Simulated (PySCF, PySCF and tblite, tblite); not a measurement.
# C4H10N2OSi: a path driven as rotation about a bond, and NMR exchange

How fast is rotation about a bond in C4H10N2OSi (`C=C(C)C(=O)N[SiH2]N`), and when do the exchanging lines merge?

Computed with tblite 0.8.0 (tight binding) and PySCF 2.14.0 (DFT, with response routines of our own); each step states its level. Atoms count from 0 throughout.

## 1. The molecule as given

18 atoms, charge 0, multiplicity 1; geometry from: force field or distance geometry start.

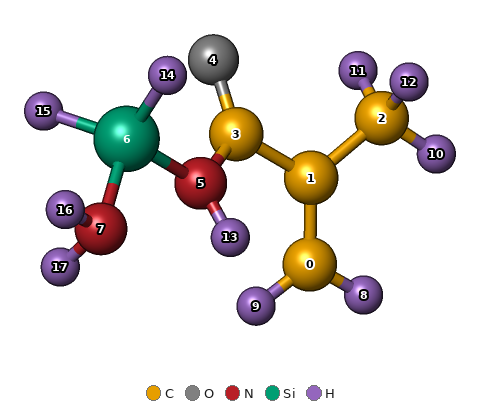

The starting geometry (carbon amber, oxygen grey, nitrogen red, silicon teal, hydrogen purple), atoms numbered.

## 2. GFN2-xTB relaxation, start minimum

The job: settings as JSON, then the geometry in Å.

```
{"job": {"xc": "GFN2-xTB", "basis": "xTB", "kind": "relax"}, "charge": 0, "multiplicity": 1}
C     -1.745200    -1.469100    -0.420700
C     -1.651100    -0.166400    -0.088500
C     -2.772400     0.797000    -0.181300
C     -0.377800     0.392400     0.483600
O     -0.419500     1.260300     1.354600
N      0.751100    -0.128000    -0.073700
Si     2.300800     0.565500     0.241300
N      3.292100    -0.521500    -0.598600
H     -2.679400    -1.868500    -0.810600
H     -0.942900    -2.172100    -0.285900
H     -3.666600     0.345200    -0.650800
H     -3.080200     1.157900     0.807900
H     -2.496400     1.662300    -0.786700
H      0.725100    -0.679300    -0.915900
H      2.461200     1.888500    -0.391500
H      2.706000     0.457800     1.668500
H      4.227400    -0.136600    -0.628000
H      3.358900    -1.379100    -0.045800
```

Launch:

```bash
OMP_NUM_THREADS=1 python ens_run.py task.json out
```

This one command runs the whole study; its stages follow in the order run.

The program printed:

```text
step      E/eV     max force
  0    -689.00010    1.784
  1    -689.10504    1.325
  2    -689.15275    0.576
  3    -689.19620    0.555
  4    -689.22847    0.659
  5    -689.25665    0.632
  6    -689.28642    0.502
  7    -689.30777    0.354
  8    -689.31771    0.264
  9    -689.32442    0.212
 10    -689.33036    0.223
 11    -689.33539    0.181
 12    -689.33903    0.121
 13    -689.34131    0.095
 14    -689.34317    0.110
 15    -689.34507    0.120
 16    -689.34682    0.089
 17    -689.34821    0.085
 18    -689.34929    0.083
 19    -689.35016    0.078
 20    -689.35086    0.064
 21    -689.35155    0.071
 22    -689.35233    0.059
 23    -689.35312    0.058
 24    -689.35377    0.051
 25    -689.35428    0.063
 26    -689.35489    0.065
 27    -689.35577    0.087
 28    -689.35693    0.090
 29    -689.35822    0.086
 30    -689.35958    0.089
 31    -689.36113    0.099
 32    -689.36326    0.112
 33    -689.36571    0.117
 34    -689.36784    0.129
 35    -689.36941    0.097
 36    -689.37084    0.105
 37    -689.37146    0.104
 38    -689.37203    0.055
 39    -689.37259    0.048
 40    -689.37335    0.094
 41    -689.37412    0.098
 42    -689.37491    0.060
 43    -689.37544    0.050
 44    -689.37587    0.056
 45    -689.37631    0.059
 46    -689.37671    0.042
 47    -689.37697    0.028
 48    -689.37713    0.027
 49    -689.37728    0.034
 50    -689.37745    0.033
 51    -689.37760    0.028
 52    -689.37770    0.023
 53    -689.37779    0.029
 54    -689.37790    0.029
 55    -689.37805    0.030
 56    -689.37820    0.030
 57    -689.37835    0.033
 58    -689.37850    0.034
 59    -689.37867    0.035
 60    -689.37887    0.043
 61    -689.37914    0.045
 62    -689.37942    0.044
 63    -689.37964    0.036
 64    -689.37980    0.038
 65    -689.37993    0.037
 66    -689.38008    0.031
 67    -689.38021    0.033
 68    -689.38031    0.028
 69    -689.38039    0.029
 70    -689.38050    0.032
 71    -689.38069    0.041
 72    -689.38093    0.044
 73    -689.38114    0.030
 74    -689.38127    0.026
 75    -689.38134    0.026
 76    -689.38140    0.022
 77    -689.38149    0.019
 78    -689.38158    0.019
 79    -689.38162    0.021
 80    -689.38166    0.018
 81    -689.38171    0.019
 82    -689.38179    0.023
 83    -689.38186    0.021
 84    -689.38191    0.014
 85    -689.38194    0.015
 86    -689.38197    0.015
 87    -689.38201    0.017
 88    -689.38205    0.019
 89    -689.38210    0.018
 90    -689.38214    0.014
 91    -689.38218    0.014
 92    -689.38221    0.017
 93    -689.38226    0.021
 94    -689.38233    0.022
 95    -689.38239    0.021
 96    -689.38245    0.019
 97    -689.38250    0.016
 98    -689.38255    0.019
 99    -689.38261    0.018
100    -689.38266    0.023
101    -689.38271    0.018
102    -689.38275    0.012
103    -689.38279    0.014
104    -689.38282    0.014
105    -689.38286    0.015
106    -689.38289    0.010
107    -689.38290    0.006
108    -689.38291    0.006
109    -689.38291    0.007
110    -689.38292    0.007
111    -689.38293    0.008
112    -689.38294    0.006
113    -689.38295    0.007
114    -689.38295    0.007
115    -689.38296    0.007
116    -689.38296    0.007
117    -689.38297    0.006
118    -689.38298    0.006
119    -689.38299    0.008
120    -689.38300    0.008
121    -689.38301    0.007
122    -689.38302    0.007
123    -689.38303    0.006
124    -689.38305    0.008
125    -689.38306    0.007
126    -689.38307    0.007
127    -689.38307    0.007
128    -689.38308    0.006
129    -689.38309    0.007
130    -689.38310    0.006
131    -689.38311    0.007
132    -689.38312    0.008
133    -689.38313    0.008
134    -689.38315    0.008
135    -689.38316    0.008
136    -689.38317    0.007
137    -689.38318    0.006
138    -689.38318    0.006
139    -689.38319    0.007
140    -689.38320    0.005
141    -689.38320    0.005
142    -689.38320    0.004
143    -689.38321    0.003
144    -689.38321    0.003
145    -689.38321    0.005
146    -689.38322    0.005
147    -689.38322    0.004
148    -689.38322    0.005
149    -689.38323    0.004
150    -689.38323    0.005
151    -689.38323    0.005
152    -689.38324    0.005
153    -689.38324    0.004
154    -689.38325    0.004
155    -689.38325    0.005
156    -689.38325    0.006
157    -689.38326    0.007
158    -689.38327    0.006
159    -689.38327    0.006
160    -689.38328    0.005
161    -689.38328    0.005
162    -689.38328    0.005
163    -689.38329    0.003
164    -689.38329    0.003
165    -689.38329    0.003
```

Gain 0.383 eV; displacement 0.27 Å root mean square.

## 3. Relaxed scan, rotation

The job: settings as JSON, then the geometry in Å.

```
{"job": {"xc": "GFN2-xTB", "basis": "xTB", "coordinate": [["t", [1, 3, 5, 6], 0.25], ["t", [1, 3, 5, 13], 0.25], ["t", [4, 3, 5, 6], 0.25], ["t", [4, 3, 5, 13], 0.25]], "kind": "drive"}, "charge": 0, "multiplicity": 1}
C     -1.820142    -1.477066    -0.365032
C     -1.656230    -0.182415    -0.124113
C     -2.760710     0.822021    -0.203305
C     -0.344031     0.374134     0.321345
O     -0.258346     1.302782     1.107426
N      0.778769    -0.183816    -0.167967
Si     2.278708     0.531677     0.389244
N      3.424783    -0.345170    -0.561081
H     -2.779656    -1.878281    -0.647471
H     -1.020342    -2.191877    -0.263666
H     -3.728004     0.339928    -0.316386
H     -2.750838     1.429267     0.699974
H     -2.594371     1.491014    -1.047698
H      0.705436    -0.899571    -0.871312
H      2.382399     1.918027    -0.041973
H      2.344543     0.338527     1.838029
H      4.379288    -0.029960    -0.527187
H      3.409986    -1.352903    -0.540898
```

The program printed:

```text
point  coordinate     E/eV
  0     16.300     -689.33706
  1     30.900     -689.22256
  2     45.600     -689.05511
  3     60.900     -688.88340
  4     76.800     -688.78106
  5     92.800     -688.80120
  6    108.300     -688.90564
  7    123.300     -689.03643
  8    138.000     -689.16223
  9    152.600     -689.23603
 10    167.200     -689.25832
 11    181.900     -689.24443
```

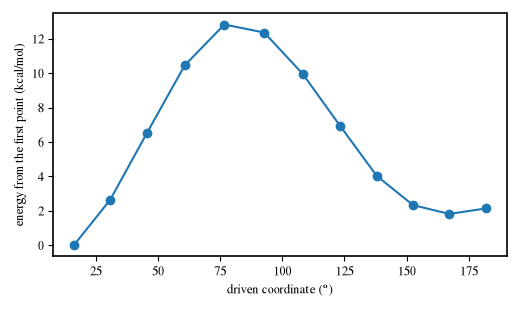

Energy along the scan.

## 4. Nudged elastic band, leg 1

The job, as its differences from that of step 3:

```diff
@@ -1,2 +1,2 @@
-{"job": {"xc": "GFN2-xTB", "basis": "xTB", "coordinate": [["t", [1, 3, 5, 6], 0.25], ["t", [1, 3, 5, 13], 0.25], ["t", [4, 3, 5, 6], 0.25], ["t", [4, 3, 5, 13], 0.25]], "kind": "drive"}, "charge": 0, "multiplicity": 1}
+{"job": {"xc": "GFN2-xTB", "basis": "xTB", "kind": "neb"}, "charge": 0, "multiplicity": 1}
 C     -1.820142    -1.477066    -0.365032
```

The program printed:

```text
image   E - E0 / eV
  0       0.0000
  1       0.1402
  2       0.6182
  3       0.3832
  4       0.1670
  5       0.1170
  6       0.1051
```

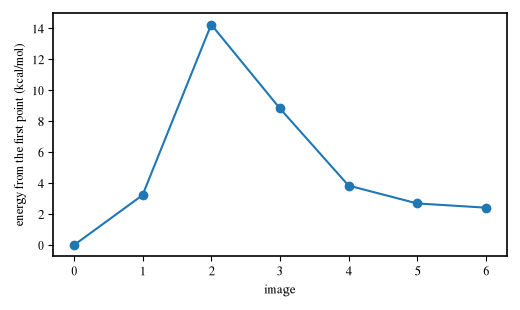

Energy along the band.

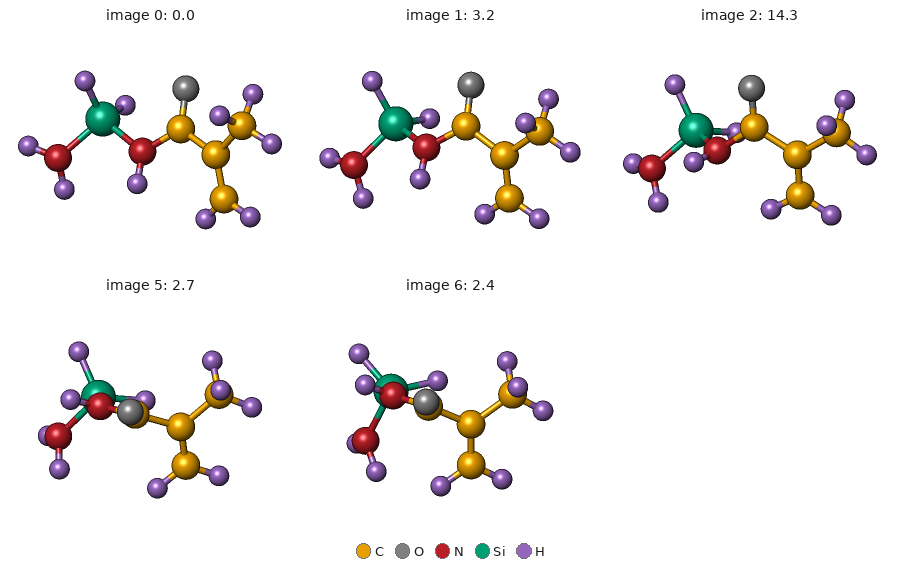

Images along the band, with energies in kcal/mol.

## 5. Saddle search, leg 1

The job: settings as JSON, then the geometry in Å.

```
{"job": {"xc": "GFN2-xTB", "basis": "xTB", "kind": "saddle"}, "charge": 0, "multiplicity": 1}
C     -1.371347    -1.352570    -0.053364
C     -1.555228    -0.036260    -0.095972
C     -2.876592     0.628995     0.121392
C     -0.399854     0.874153    -0.312696
O     -0.482073     2.073021    -0.203354
N      0.808763     0.210758    -0.607398
Si     2.117531     0.289580     0.523350
N      3.331707    -0.625598    -0.290434
H     -2.182576    -2.033960     0.139699
H     -0.393567    -1.777286    -0.198636
H     -3.660505    -0.106340     0.280953
H     -2.811783     1.285330     0.987574
H     -3.133127     1.250893    -0.734791
H      1.049205     0.262489    -1.585001
H      2.740184     1.579025     0.816595
H      1.526607    -0.294200     1.737490
H      4.222353    -0.716367     0.167678
H      3.070301    -1.511665    -0.693085
```

The program printed:

```text
step      E/eV     max force
  0    -688.76509   0.1005
  1    -688.77299   0.0653
  2    -688.77573   0.0719
  3    -688.77607   0.0574
  4    -688.77611   0.0494
  5    -688.77611   0.0391
  6    -688.77622   0.0028
lowest wavenumbers (cm-1): -248.1 35.5 57.2 94.4 127.4 187.1
```

Point group C1; 1 imaginary mode, 248i cm⁻¹, carried by H13, O4, Si6. Steps downhill from it reached both ends.

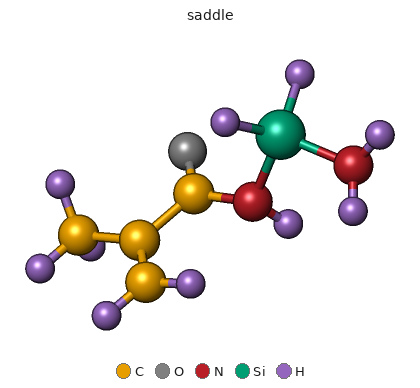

The saddle point.

## 6. Saddle search, other pyramid

The job: settings as JSON, then the geometry in Å.

```
{"job": {"xc": "GFN2-xTB", "basis": "xTB", "kind": "saddle"}, "charge": 0, "multiplicity": 1}
C     -1.458111    -1.393968    -0.121697
C     -1.576557    -0.069821    -0.090848
C     -2.868595     0.646696     0.142558
C     -0.391293     0.809354    -0.269965
O     -0.447718     2.007968    -0.137248
N      0.807738     0.130852    -0.573889
Si     0.850435    -0.835213    -2.016661
N      2.436230    -1.508415    -1.937520
H     -2.307759    -2.040967     0.022053
H     -0.503475    -1.862520    -0.284917
H     -3.680097    -0.054284     0.317216
H     -2.768610     1.310872     0.999290
H     -3.107599     1.268666    -0.718996
H      1.181625    -0.330425     0.242737
H     -0.046131    -1.985345    -2.106069
H      0.573078     0.143759    -3.077578
H      2.706967    -2.132605    -2.678218
H      3.206128    -0.897313    -1.715298
```

The program printed:

```text
step      E/eV     max force
  0    -688.36734   0.9793
  1    -688.50910   0.5603
  2    -688.59897   0.2530
  3    -688.64462   0.2773
  4    -688.66264   0.3258
  5    -688.67653   0.4178
  6    -688.68990   0.1011
  7    -688.69293   0.1602
  8    -688.69704   0.2905
  9    -688.69605   0.0635
 10    -688.69815   0.2382
 11    -688.69717   0.0461
 12    -688.69895   0.0474
 13    -688.70030   0.0382
 14    -688.70242   0.1115
 15    -688.70114   0.0235
 16    -688.70262   0.0218
 17    -688.70479   0.0395
 18    -688.70658   0.0533
 19    -688.70860   0.0473
 20    -688.71155   0.0684
 21    -688.71558   0.0501
 22    -688.72037   0.1055
 23    -688.71763   0.0377
 24    -688.72033   0.0488
 25    -688.72288   0.0705
 26    -688.72523   0.0578
 27    -688.72792   0.0934
 28    -688.72971   0.1062
 29    -688.73129   0.0935
 30    -688.73317   0.1193
 31    -688.73490   0.0582
 32    -688.73648   0.0848
 33    -688.73701   0.2068
 34    -688.73717   0.0945
 35    -688.73749   0.1209
 36    -688.73800   0.0369
 37    -688.73822   0.0509
 38    -688.73832   0.0092
 39    -688.73800   0.1380
 40    -688.73829   0.0584
 41    -688.73835   0.0058
 42    -688.73836   0.0067
 43    -688.73836   0.0010
lowest wavenumbers (cm-1): -334.8 38.6 41.6 91.5 112.5 135.3
```

Point group C1; 1 imaginary mode, 335i cm⁻¹, carried by H13. It was not shown to link both ends.

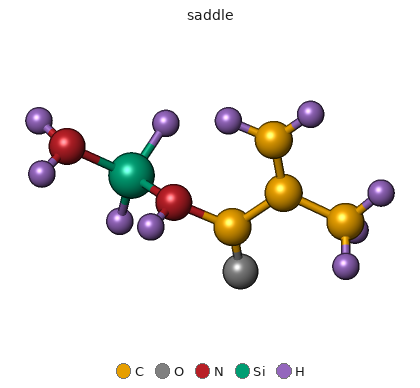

The saddle point.

## 7. Shieldings, start: PBE0/pcSseg-1

The job: settings as JSON, then the geometry in Å.

```
{"job": {"kind": "nmr", "xc": "PBE0", "basis": "pcSseg-1", "pop": false}, "charge": 0, "multiplicity": 1}
C     -1.820142    -1.477066    -0.365032
C     -1.656230    -0.182415    -0.124113
C     -2.760710     0.822021    -0.203305
C     -0.344031     0.374134     0.321345
O     -0.258346     1.302782     1.107426
N      0.778769    -0.183816    -0.167967
Si     2.278708     0.531677     0.389244
N      3.424783    -0.345170    -0.561081
H     -2.779656    -1.878281    -0.647471
H     -1.020342    -2.191877    -0.263666
H     -3.728004     0.339928    -0.316386
H     -2.750838     1.429267     0.699974
H     -2.594371     1.491014    -1.047698
H      0.705436    -0.899571    -0.871312
H      2.382399     1.918027    -0.041973
H      2.344543     0.338527     1.838029
H      4.379288    -0.029960    -0.527187
H      3.409986    -1.352903    -0.540898
```

The program printed:

```text
coarse grid: 15384 points
cycle   1  E = -631.9232759317  dE =  1.136e+00  |g| = 9.189e-01  |ddm| = 3.861e+00
cycle   2  E = -631.4802018095  dE =  4.431e-01  |g| = 1.750e+00  |ddm| = 2.382e+00
cycle   3  E = -632.0743395667  dE = -5.941e-01  |g| = 3.071e-01  |ddm| = 1.857e+00
cycle   4  E = -632.0931858551  dE = -1.885e-02  |g| = 7.853e-02  |ddm| = 2.924e-01
cycle   5  E = -632.0942657715  dE = -1.080e-03  |g| = 2.712e-02  |ddm| = 7.408e-02
cycle   6  E = -632.0944386110  dE = -1.728e-04  |g| = 6.785e-03  |ddm| = 2.968e-02
cycle   7  E = -632.0944477850  dE = -9.174e-06  |g| = 2.956e-03  |ddm| = 7.238e-03
final grid: 143672 points
cycle   8  E = -632.1461757439  dE = -1.212e-05  |g| = 1.543e-02  |ddm| = 3.169e-02
cycle   9  E = -632.1460569653  dE =  1.188e-04  |g| = 2.913e-02  |ddm| = 3.379e-02
cycle  10  E = -632.1462220132  dE = -1.650e-04  |g| = 3.080e-03  |ddm| = 2.357e-02
cycle  11  E = -632.1462239180  dE = -1.905e-06  |g| = 4.200e-04  |ddm| = 2.528e-03
cycle  12  E = -632.1462239500  dE = -3.195e-08  |g| = 1.925e-04  |ddm| = 4.482e-04
cycle  13  E = -632.1462239583  dE = -8.365e-09  |g| = 6.335e-05  |ddm| = 2.022e-04
cycle  14  E = -632.1462239593  dE = -9.295e-10  |g| = 1.682e-05  |ddm| = 6.997e-05
converged SCF energy = -632.1462239593

GIAO shielding tensors (ppm)
atom      isotropic    diamagn.    paramagn.     s11        s22        s33       span
  0 C       65.042     254.841    -189.799    -43.331     83.116    155.341    198.671
  1 C       33.160     263.275    -230.115    -80.546     33.520    146.507    227.053
  2 C      164.732     243.369     -78.637    153.962    155.101    185.131     31.168
  3 C        9.265     249.531    -240.266    -68.870      1.520     95.145    164.015
  4 O      -87.358     402.993    -490.352   -375.150   -207.140    320.215    695.364
  5 N      143.430     332.385    -188.955     49.620    143.724    236.945    187.325
  6 Si     388.301     880.885    -492.585    366.912    384.012    413.979     47.067
  7 N      258.272     315.845     -57.572    225.304    262.454    287.058     61.754
  8 H       26.081      30.429      -4.348     23.755     24.917     29.572      5.816
  9 H       26.104      33.879      -7.775     23.031     25.226     30.055      7.024
 10 H       30.046      27.771       2.275     26.152     28.819     35.169      9.017
 11 H       28.813      28.136       0.677     23.950     28.686     33.804      9.854
 12 H       29.839      28.085       1.754     26.113     28.015     35.388      9.276
 13 H       26.867      38.568     -11.701     21.212     28.902     30.487      9.276
 14 H       26.580      30.281      -3.701     23.100     25.185     31.456      8.356
 15 H       26.192      30.483      -4.291     22.502     25.076     30.999      8.497
 16 H       31.653      27.784       3.870     24.268     26.966     43.725     19.457
 17 H       31.645      31.734      -0.089     23.964     29.008     41.962     17.998
```

Wall time 83 s (1 thread of Intel Xeon at 2.50GHz, shared host); peak memory 0.86 GiB.

This run: HOMO -7.39 eV, LUMO -0.84 eV; dipole 3.56 D.

## 8. Shieldings, saddle of leg 1: PBE0/pcSseg-1

The job: settings as JSON, then the geometry in Å.

```
{"job": {"kind": "nmr", "xc": "PBE0", "basis": "pcSseg-1", "pop": false}, "charge": 0, "multiplicity": 1}
C     -1.458111    -1.393968    -0.121697
C     -1.576557    -0.069821    -0.090848
C     -2.868595     0.646696     0.142558
C     -0.391293     0.809354    -0.269965
O     -0.447718     2.007968    -0.137248
N      0.807738     0.130852    -0.573889
Si     2.144745     0.316178     0.519164
N      3.371132    -0.601965    -0.272793
H     -2.307759    -2.040967     0.022053
H     -0.503475    -1.862520    -0.284917
H     -3.680097    -0.054284     0.317216
H     -2.768610     1.310872     0.999290
H     -3.107599     1.268666    -0.718996
H      1.052023     0.242321    -1.547206
H      2.719059     1.648663     0.690254
H      1.609632    -0.203038     1.786021
H      4.272978    -0.641309     0.170685
H      3.132506    -1.513700    -0.629680
```

The program printed:

```text
coarse grid: 15384 points
cycle   1  E = -631.9008187425  dE =  1.094e+00  |g| = 9.195e-01  |ddm| = 3.868e+00
cycle   2  E = -631.5274199251  dE =  3.734e-01  |g| = 1.671e+00  |ddm| = 2.402e+00
cycle   3  E = -632.0565622858  dE = -5.291e-01  |g| = 2.710e-01  |ddm| = 1.846e+00
cycle   4  E = -632.0714744352  dE = -1.491e-02  |g| = 7.331e-02  |ddm| = 2.916e-01
cycle   5  E = -632.0724389000  dE = -9.645e-04  |g| = 2.312e-02  |ddm| = 7.622e-02
cycle   6  E = -632.0725586689  dE = -1.198e-04  |g| = 7.045e-03  |ddm| = 2.685e-02
cycle   7  E = -632.0725694128  dE = -1.074e-05  |g| = 2.533e-03  |ddm| = 7.324e-03
cycle   8  E = -632.0725707869  dE = -1.374e-06  |g| = 6.485e-04  |ddm| = 2.147e-03
final grid: 143672 points
cycle   9  E = -632.1241632526  dE = -1.931e-05  |g| = 1.323e-02  |ddm| = 3.210e-02
cycle  10  E = -632.1240762583  dE =  8.699e-05  |g| = 2.502e-02  |ddm| = 3.092e-02
cycle  11  E = -632.1241973146  dE = -1.211e-04  |g| = 2.866e-03  |ddm| = 2.191e-02
cycle  12  E = -632.1241989613  dE = -1.647e-06  |g| = 2.965e-04  |ddm| = 2.334e-03
cycle  13  E = -632.1241989768  dE = -1.547e-08  |g| = 1.415e-04  |ddm| = 4.100e-04
cycle  14  E = -632.1241989811  dE = -4.293e-09  |g| = 2.681e-05  |ddm| = 1.375e-04
cycle  15  E = -632.1241989812  dE = -1.567e-10  |g| = 9.843e-06  |ddm| = 3.901e-05
converged SCF energy = -632.1241989812

GIAO shielding tensors (ppm)
atom      isotropic    diamagn.    paramagn.     s11        s22        s33       span
  0 C       47.827     255.138    -207.310    -66.317     57.302    152.498    218.815
  1 C       35.559     264.399    -228.840    -70.236     33.412    143.501    213.737
  2 C      165.570     242.765     -77.194    156.071    157.228    183.413     27.342
  3 C       -0.581     247.874    -248.454    -95.920     13.298     80.880    176.800
  4 O     -279.044     402.533    -681.577   -745.514   -406.367    314.750   1060.263
  5 N      188.766     330.001    -141.235    121.636    192.329    252.334    130.698
  6 Si     381.939     881.134    -499.195    348.492    364.965    432.361     83.869
  7 N      256.637     317.084     -60.447    217.947    263.010    288.955     71.008
  8 H       25.406      30.654      -5.248     22.756     24.677     28.786      6.030
  9 H       24.415      33.690      -9.275     22.496     22.761     27.988      5.492
 10 H       29.970      28.018       1.952     25.700     29.114     35.096      9.396
 11 H       29.362      28.473       0.889     25.359     28.132     34.594      9.234
 12 H       29.656      27.505       2.151     25.976     27.804     35.189      9.213
 13 H       29.993      35.221      -5.228     24.358     28.121     37.500     13.142
 14 H       26.542      29.930      -3.388     22.923     24.883     31.820      8.897
 15 H       26.756      31.774      -5.018     23.427     25.826     31.014      7.587
 16 H       31.707      28.213       3.494     24.440     26.809     43.873     19.432
 17 H       31.453      32.405      -0.952     23.808     28.731     41.819     18.011
```

Run time: 82 s. Hardware: 1 thread of Intel Xeon at 2.50GHz, shared host; peak memory 1 GiB.

This run: HOMO -7.33 eV, LUMO -1.52 eV; dipole 3.17 D.

[end of part 1 of 2]
